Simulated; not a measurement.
# H₂ on a two-dimensional sheet of GaSb of the honeycomb type: a line through an energy map

One line of a two-coordinate grid on H₂ on a two-dimensional sheet of GaSb of the honeycomb type (2 atoms of substrate and one adsorbate in a 1 × 1 cell): distance H3-H4 is varied, at height of the H2 axis above the plane of Ga1 = 1.09 Å.

Computed with an electronic-structure code (DFT PBE+D3(BJ), scalar-relativistic, plane waves, PAW, unless a step's input says otherwise).

11 further runs of the same task are left out: 11 set aside as unsound or not needed.

## Step 1: The structure to begin with

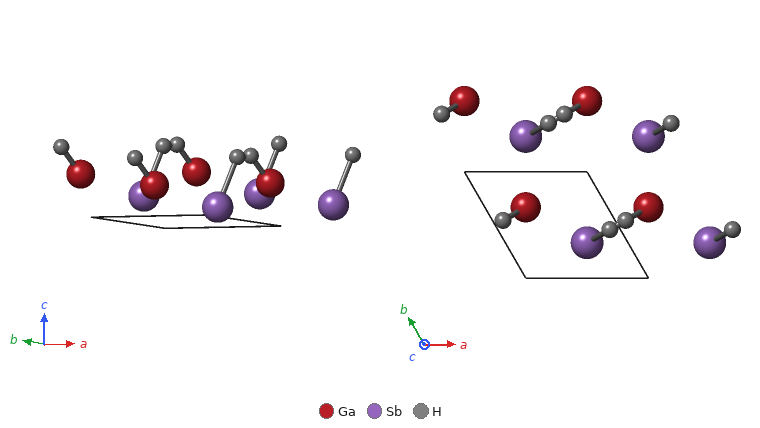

Start, viewed from the side (left, normal up) and from above (right); gallium red, antimony purple, hydrogen grey; 2×2 surface cells, with atoms on the cell's edges repeated; the outline under the slab is one cell, and the vacuum is left out.

Structure file:

```cif
data_structure
_symmetry_space_group_name_H-M 'P 1'
_symmetry_Int_Tables_number 1
_cell_length_a 4.3492
_cell_length_b 4.3492
_cell_length_c 18.7051
_cell_angle_alpha 90.000
_cell_angle_beta 90.000
_cell_angle_gamma 120.000
_cell_volume 306.41
loop_
_atom_site_label
_atom_site_type_symbol
_atom_site_fract_x
_atom_site_fract_y
_atom_site_fract_z
_atom_site_occupancy
Ga1 Ga 0.33333 0.66667 0.25154 1
Sb1 Sb 0.66667 0.33333 0.21384 1
H1 H 0.08629 0.54314 0.30982 1
H2 H 0.91371 0.45686 0.30982 1
```

This is the geometry of the first run shown, built on a cell relaxed beforehand with the same method.

## Step 2: The scan

Atoms count from 1 in the order of the input.

H2 lies flat over one site of a rigid substrate while its bond length and height are varied.

First coordinate, distance H3-H4: 8 values from 0.650 to 2.542 Å. Second coordinate, height of the H2 axis above the plane of Ga1: 9 values from 0.45 to 3.60 Å.

Nothing else is relaxed. Points are written as (first, second).

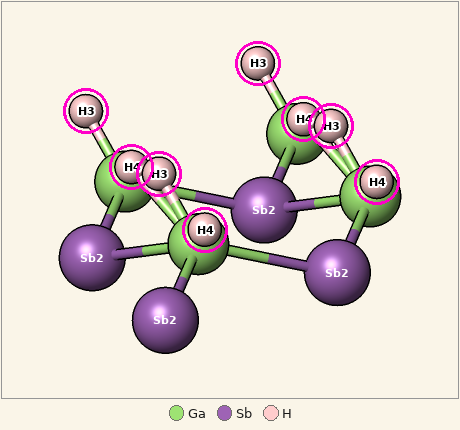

The geometry at (0.650 Å, 1.09 Å). Rings mark the moved atoms.

## Step 3: Point (0.650 Å, 1.09 Å)

A dipole layer in the vacuum cancels the field that periodic copies would set up if the slab's two faces differ.

Contents of input.yaml:

```yaml
crystal:
  lattice:
    - [4.3491655207, 0.0, 0.0]
    - [-2.1745827604, 3.7664878262, 0.0]
    - [0.0, 0.0, 18.7051453226]
  atoms:
    - { symbol: Ga, position: [0.3333333333, 0.6666666667, 0.2515428371] }
    - { symbol: Sb, position: [0.6666666667, 0.3333333333, 0.2138449037] }
    - { symbol: H, position: [0.0862872827, 0.5431439854, 0.3098155733] }
    - { symbol: H, position: [-0.0862872827, 0.4568560146, 0.3098155733] }
basis:
  ecutwfc: 420
kpoints:
  mp_grid: { grid: [6, 6, 1] }
hamiltonian:
  xc: pbe
  pseudopotentials: { kind: paw, paw: { folder: soft_1 } }
  dispersion: d3bj
scf:
  occupations: { method: gaussian, width: 0.05 }
output:
  forces: true
  eigenvalues: true
efield:
  axis: 3
  dipole_correction: true
  ramp_width: 0.04
```

On the command line:

```sh
> dft run input.yaml --threads 1 --pin off --max-ram 3072MiB --backend cpu --events-out ev --progress --plain --runs-dir out
```

What it wrote, shortened:

```text
Warning: the atoms were moved onto the symmetric positions of the space group found under crystal.symmetry.tolerance 1.0e-5 (fractional; no operation is sought that the atoms, as they stand in a round, miss by more than twice it, and no atom is moved by as much as it), and the run uses [...]
Warning: RAYON_NUM_THREADS=1 ignored (pool sized by the plan → 1); use --threads N
[...]
Pseudopotentials: kind: paw
Pseudopotential: Ga, paw, valence charge 13, recommended cutoff 420 eV (normal), <dir>
Pseudopotential: Sb, paw, valence charge 15, recommended cutoff 420 eV (normal), <dir>
Pseudopotential: H, paw, valence charge 1, recommended cutoff 420 eV (normal), <dir>
Functional definition: PBE
[...]
Crystal: 4 atoms, lattice volume = 306.410 Å³
Basis set: ecut = 420 eV, 6021 PW (Γ), exchange–correlation on 60×60×256 points (8 copies of the dense FFT grid, shifted against one another)
Bands: 19, of which v1, the nominal top of the filled ones, is band 15 counted from 1 (14 counted from 0)
Symmetry: 2 space group operations
Space group: Cm (ITA 8), of the structure as read, at distance tolerance 6.7e-5 Å
k-points: 13 of 36 (time reversal used)
[...]
SCF iter   1: F=—  HF=-10296.725573 eV  |F-HF|=—  |Δ(HF+E_count)|=         —  Δρ=3.24e-2  dr2=2.45e0  ethr=3.10e-3  p=0.000 e·Å  D=5.27e-6 V/Å  ΔV_dip=-0.00 eV  dr2_dipole=1.74e-3  V_vac-E_F(+/−)=5.60/5.60 eV  ⟨swp⟩=7.2  Hψ=1510  notcnv=0
[...]
SCF iter   9: F=-10295.905795 eV  HF=-10295.905795 eV  |F-HF|=3.07e-8  |Δ(HF+E_count)|=   5.40e-7  Δρ=2.48e-6  dr2=1.85e-8  ethr=3.33e-10  p=0.127 e·Å  D=7.49e-2 V/Å  ΔV_dip=-1.40 eV  dr2_dipole=9.32e-13  V_vac-E_F(+/−)=3.36/4.76 eV  ⟨swp⟩=9.6  Hψ=1340  notcnv=0
[...]
SCF converged after 9 iterations
Free energy (F): -10295.905795 eV
[...]
E sigma→0 (E₀):  -10295.905767 eV
Entropy (-TS):   -0.000056 eV (-0.014 meV/atom)
Fermi energy:    -1.622055 eV
Dipole field:    D = 0.074893 V/Å  (p = 0.126819 e·Å, saw-weighted, corrected)
Work function:   Φ+ = 3.3610 eV   Φ− = 4.7618 eV
Levels:          The Fermi level and band energies are counted from a zero that moves with the ramp; work functions are not
[...]
--- Forces (eV/Å), atoms counted from 1 ---
  atom   1  Ga     3.22610804     1.86259435    -3.25668669
  atom   2  Sb    -2.21908254    -1.28118790    -2.64266306
  atom   3  H      4.87378312     2.81388000     5.01331929
  atom   4  H     -5.88081641    -3.39529094     0.88604015
[...]
--- Band table (eV; the first three rows and the last of 13) ---
  k-point 0: bands = ["-30.4134", "-30.4092", "-30.3228", "-30.3182", "-30.3080", "-17.7746", "-17.3001", "-17.2974", "-17.1500", "-17.1034", "-14.4236", "-10.2927", "-3.9066", "-2.5312", "-2.5267", "-1.5298", "0.7032", "1.1381", "1.7525"]
[...]
```

It took 8 s on 1 thread of Arm Neoverse V1, shared host; peak memory 0.42 GiB.

Read from this run: gap on the mesh 0.20 eV (a mesh can miss band crossings, so it may be none); dipole along +c 0.127 e·Å per cell.

## Step 4: Grid point (0.750 Å, 1.09 Å)

input.yaml: that of step 3 with these lines changed.

```diff
@@ -8,4 +8,4 @@
     - { symbol: Sb, position: [0.6666666667, 0.3333333333, 0.2138449037] }
-    - { symbol: H, position: [0.0862872827, 0.5431439854, 0.3098155733] }
-    - { symbol: H, position: [-0.0862872827, 0.4568560146, 0.3098155733] }
+    - { symbol: H, position: [0.0995622493, 0.5497815216, 0.3098155733] }
+    - { symbol: H, position: [-0.0995622493, 0.4502184784, 0.3098155733] }
 basis:
```

On the command line:

```sh
> dft run input.yaml --threads 1 --pin off --max-ram 3072MiB --backend cpu --events-out ev --progress --plain --runs-dir out
```

What it wrote, shortened:

```text
Warning: the atoms were moved onto the symmetric positions of the space group found under crystal.symmetry.tolerance 1.0e-5 (fractional; no operation is sought that the atoms, as they stand in a round, miss by more than twice it, and no atom is moved by as much as it), and the run uses [...]
Warning: RAYON_NUM_THREADS=1 ignored (pool sized by the plan → 1); use --threads N
[...]
[... 5 set-up lines as earlier in the session ...]
[...]
Crystal: 4 atoms, lattice volume = 306.410 Å³
Basis set: ecut = 420 eV, 6021 PW (Γ), exchange–correlation on 60×60×256 points (8 copies of the dense FFT grid, shifted against one another)
Bands: 19, of which v1, the nominal top of the filled ones, is band 15 counted from 1 (14 counted from 0)
[... 1 set-up line as earlier in the session ...]
[...]
SCF converged after 9 iterations
Free energy (F): -10296.315540 eV
[...]
E sigma→0 (E₀):  -10296.315539 eV
Entropy (-TS):   -0.000001 eV (-0.000 meV/atom)
Fermi energy:    -1.612998 eV
Dipole field:    D = 0.058894 V/Å  (p = 0.099727 e·Å, saw-weighted, corrected)
Work function:   Φ+ = 3.4864 eV   Φ− = 4.5880 eV
Levels:          The Fermi level and band energies are counted from a zero that moves with the ramp; work functions are not
[...]
--- Forces (eV/Å), atoms counted from 1 ---
  atom   1  Ga     3.39943030     1.96266200    -3.48512613
  atom   2  Sb    -2.12222292    -1.22526598    -2.10302750
  atom   3  H      1.51758336     0.87617716     5.30731070
  atom   4  H     -2.79479352    -1.61357479     0.28085287
[...]
--- Band table (eV; the first three rows and the last of 13) ---
  k-point 0: bands = ["-30.4223", "-30.4185", "-30.3442", "-30.3364", "-30.3286", "-17.6775", "-17.2498", "-17.2454", "-17.1072", "-17.0595", "-14.1168", "-9.9368", "-3.8399", "-2.6732", "-2.5273", "-1.4806", "0.8366", "1.1830", "1.8158"]
[...]
```

Run time: 8.6 s. Hardware: 1 thread of Arm Neoverse V1, shared host; peak memory 0.42 GiB.

This gives gap on the mesh 0.28 eV (a mesh can miss band crossings, so it may be none); dipole along +c 0.100 e·Å per cell.

## Step 5: The run at (0.910 Å, 1.09 Å)

input.yaml: that of step 4 with these lines changed.

```diff
@@ -8,4 +8,4 @@
     - { symbol: Sb, position: [0.6666666667, 0.3333333333, 0.2138449037] }
-    - { symbol: H, position: [0.0995622493, 0.5497815216, 0.3098155733] }
-    - { symbol: H, position: [-0.0995622493, 0.4502184784, 0.3098155733] }
+    - { symbol: H, position: [0.1208021958, 0.5604015796, 0.3098155733] }
+    - { symbol: H, position: [-0.1208021958, 0.4395984204, 0.3098155733] }
 basis:
```

On the command line:

```sh
> dft run input.yaml --threads 1 --pin off --max-ram 3072MiB --backend cpu --events-out ev --progress --plain --runs-dir out
```

What it wrote, shortened:

```text
[...]
SCF converged after 9 iterations
Free energy (F): -10296.508632 eV
[...]
E sigma→0 (E₀):  -10296.508632 eV
Fermi energy:    -1.648196 eV
Dipole field:    D = 0.029957 V/Å  (p = 0.050728 e·Å, saw-weighted, corrected)
Work function:   Φ+ = 3.7576 eV   Φ− = 4.3179 eV
Levels:          The Fermi level and band energies are counted from a zero that moves with the ramp; work functions are not
[...]
--- Forces (eV/Å), atoms counted from 1 ---
  atom   1  Ga     3.69396559     2.13271203    -4.16822929
  atom   2  Sb    -1.76867180    -1.02114314    -1.23309083
  atom   3  H     -0.62739365    -0.36222589     5.85806602
  atom   4  H     -1.29790436    -0.74934543    -0.45673360
[...]
--- Band table (eV; the first three rows and the last of 13) ---
  k-point 0: bands = ["-30.4277", "-30.4271", "-30.3850", "-30.3740", "-30.3727", "-17.5035", "-17.1266", "-17.1103", "-16.9886", "-16.9390", "-13.7190", "-9.3296", "-3.7409", "-2.8859", "-2.5018", "-1.3784", "1.0316", "1.2989", "1.7787"]
[...]
```

Wall time 9.8 s (1 thread of Arm Neoverse V1, shared host); peak memory 0.43 GiB.

Read from this run: gap on the mesh 0.55 eV (a mesh can miss band crossings, so it may be none); dipole along +c 0.051 e·Å per cell.

## Step 6: Point (1.157 Å, 1.09 Å)

input.yaml: that of step 5 with these lines changed.

```diff
@@ -8,4 +8,4 @@
     - { symbol: Sb, position: [0.6666666667, 0.3333333333, 0.2138449037] }
-    - { symbol: H, position: [0.1208021958, 0.5604015796, 0.3098155733] }
-    - { symbol: H, position: [-0.1208021958, 0.4395984204, 0.3098155733] }
+    - { symbol: H, position: [0.1535913633, 0.5767962941, 0.3098155733] }
+    - { symbol: H, position: [-0.1535913633, 0.4232037059, 0.3098155733] }
 basis:
```

On the command line:

```sh
> dft run input.yaml --threads 1 --pin off --max-ram 3072MiB --backend cpu --events-out ev --progress --plain --runs-dir out
```

What it wrote:

```text
[... 39 lines left out ...]
SCF 1 converged in 9 iterations: F = -10296.500723 eV  dr2 = 3.62e-8
SCF converged after 9 iterations
Free energy (F): -10296.500723 eV
Harris-Foulkes:  -10296.500723 eV  (|F-HF|=2.20e-8)
Internal energy: -10296.500723 eV  (E = F + TS)
E sigma→0 (E₀):  -10296.500723 eV
Fermi energy:    -1.646233 eV
Dipole field:    D = -0.004292 V/Å  (p = -0.007268 e·Å, saw-weighted, corrected)
Work function:   Φ+ = 4.0347 eV   Φ− = 3.9543 eV
Levels:          The Fermi level and band energies are counted from a zero that moves with the ramp; work functions are not
--- Per-component energies (eV) ---
  E_band       = -543.971117
  E_kinetic    = 306.109772
  E_local      = -15031.336155  (includes V_loc(G=0)·N_el)
  E_nonlocal   = 297.700288
  E_hartree    = 7408.735643
  E_xc         = -180.883785
  E_vxc        = -170.784722  (∫ρ·V_xc dr)
  E_paw        = -6534.995658  (= ΣΔE_a)
  E_vpaw       = -763.069852  (= ΣTr[D̂ρ^β])
  E_aug_tail   = -0.002086  (compensation charges beyond the density's cutoff)
  E_efield     = 0.000016  (sawtooth field / dipole correction)
  E_vefield    = -0.060786  (∫n·V_field dr)
  E_ewald      = 3438.566758
  E_disp       = -0.395516  (pairwise vdW)
  E_smearing   = -0.000000  (= −TS)
  E_closure    = 0.000000  (closes the sum)
  Σ components = -10296.500723   (vs F -10296.500723, Δ=0.00e0)
--- Forces (eV/Å), atoms counted from 1 ---
  atom   1  Ga     4.10396503     2.36942532    -5.99771165
  atom   2  Sb    -1.16466914    -0.67242204    -0.29093221
  atom   3  H     -1.71787370    -0.99181484     7.35175664
  atom   4  H     -1.22142688    -0.70519114    -1.06314515
  max |Σ_I F_I| component: 3.24e-5 eV/Å
--- Band table (eV; the first three rows and the last of 13) ---
  k-point 0: bands = ["-30.4735", "-30.4464", "-30.4434", "-30.4391", "-30.4252", "-17.3937", "-17.0160", "-16.9929", "-16.8908", "-16.8381", "-13.3811", "-8.5418", "-3.8373", "-3.0538", "-2.4969", "-1.2302", "1.1016", "1.4422", "1.6508"]
  k-point 1: bands = ["-30.4731", "-30.4465", "-30.4428", "-30.4393", "-30.4249", "-17.3949", "-17.0188", "-16.9923", "-16.8845", "-16.8398", "-13.1679", "-8.5533", "-5.2119", "-3.2485", "-2.2970", "-1.0153", "0.9496", "1.8196", "2.1869"]
  k-point 2: bands = ["-30.4723", "-30.4471", "-30.4415", "-30.4395", "-30.4240", "-17.3971", "-17.0291", "-16.9845", "-16.8742", "-16.8430", "-12.6210", "-8.8548", "-6.4751", "-3.6876", "-2.8056", "-0.9375", "0.7173", "2.6777", "3.1090"]
  k-point 12: bands = ["-30.4760", "-30.4432", "-30.4400", "-30.4381", "-30.4262", "-17.4062", "-17.0164", "-16.9720", "-16.8890", "-16.8407", "-11.6745", "-10.5136", "-5.4701", "-4.1778", "-3.9060", "-0.5213", "1.1074", "3.1669", "4.0527"]
```

Run time: 10 s. Hardware: 1 thread of Arm Neoverse V1, shared host; peak memory 0.43 GiB.

This gives gap on the mesh 0.83 eV; ionisation potential 4.45 eV (top face), 4.37 eV (bottom face); electron affinity 3.62 eV (top face), 3.54 eV (bottom face); dipole along +c -0.007 e·Å per cell.

## Step 7: Changed: occupations.method methfessel_paxton, occupations.width 0.2, preconditioner local_kerker

input.yaml: that of step 6 with these lines changed.

```diff
@@ -19,3 +19,4 @@
 scf:
-  occupations: { method: gaussian, width: 0.05 }
+  occupations: { method: methfessel_paxton, width: 0.2 }
+  mixing: { preconditioner: local_kerker }
 output:
```

On the command line:

```sh
> dft run input.yaml --threads 1 --pin off --max-ram 3072MiB --backend cpu --events-out ev --progress --plain --runs-dir out
```

What it wrote, shortened:

```text
Warning: the atoms were moved onto the symmetric positions of the space group found under crystal.symmetry.tolerance 1.0e-5 (fractional; no operation is sought that the atoms, as they stand in a round, miss by more than twice it, and no atom is moved by as much as it), and the run uses [...]
Warning: RAYON_NUM_THREADS=1 ignored (pool sized by the plan → 1); use --threads N
[...]
[... 5 set-up lines as earlier in the session ...]
[...]
Crystal: 4 atoms, lattice volume = 306.410 Å³
Basis set: ecut = 420 eV, 6021 PW (Γ), exchange–correlation on 60×60×256 points (8 copies of the dense FFT grid, shifted against one another)
Bands: 19, of which v1, the nominal top of the filled ones, is band 15 counted from 1 (14 counted from 0)
[... 2 set-up lines as earlier in the session ...]
k-points: 13 of 36 (time reversal used)
[...]
WARN: on these k-points the computed levels leave a gap of 0.8336 eV at the electron count, 4.2 widths of the methfessel_paxton smearing (0.2000 eV); against the step filling of these same bands (every level under the gap full, every level over it empty) smearing changes [...]
Free energy (F): -10296.500645 eV
[...]
E sigma→0 (E₀):  -10296.500832 eV
Entropy (-TS):   0.000749 eV (0.187 meV/atom)
Fermi energy:    -1.656142 eV
Step filling:    the computed levels leave a gap of 0.8336 eV = 4.2 smearing widths at the electron count; against every level under it full and every level over it empty, smearing changes F+E_penalty+E_count by +0.079 meV and its σ→0 estimate by -0.109 meV
Dipole field:    D = -0.004340 V/Å  (p = -0.007349 e·Å, saw-weighted, corrected)
Work function:   Φ+ = 4.0450 eV   Φ− = 3.9638 eV
Levels:          The Fermi level and band energies are counted from a zero that moves with the ramp; work functions are not
[...]
--- Forces (eV/Å), atoms counted from 1 ---
  atom   1  Ga     4.10341696     2.36910889    -5.99711751
  atom   2  Sb    -1.16490594    -0.67255876    -0.29071788
  atom   3  H     -1.71669218    -0.99113269     7.35226519
  atom   4  H     -1.22190154    -0.70546518    -1.06422593
[...]
--- Band table (eV; the first three rows and the last of 13) ---
  k-point 0: bands = ["-30.4730", "-30.4459", "-30.4429", "-30.4386", "-30.4247", "-17.3934", "-17.0158", "-16.9927", "-16.8906", "-16.8379", "-13.3807", "-8.5414", "-3.8369", "-3.0535", "-2.4965", "-1.2299", "1.1017", "1.4426", "1.6516"]
[...]
```

Run time: 11 s. Hardware: 1 thread of Arm Neoverse V1, shared host; peak memory 0.42 GiB.

| run | ending | energy change | gap (eV) | force (eV/Å) | cycles | time |
| --- | --- | --- | --- | --- | --- | --- |
| step 6 | converged | 0 | 0.83 | 7.64 | 9 | 10 s |
| variant | converged | 0.0 meV/atom (σ→0) | 0.83 | 7.64 | 11 | 11 s |

Changing the smearing and mixing hardly moves the energy: 0.0 meV/atom. Cost: 11 SCF cycles against 9.

(Continued in part 2 of 2.)
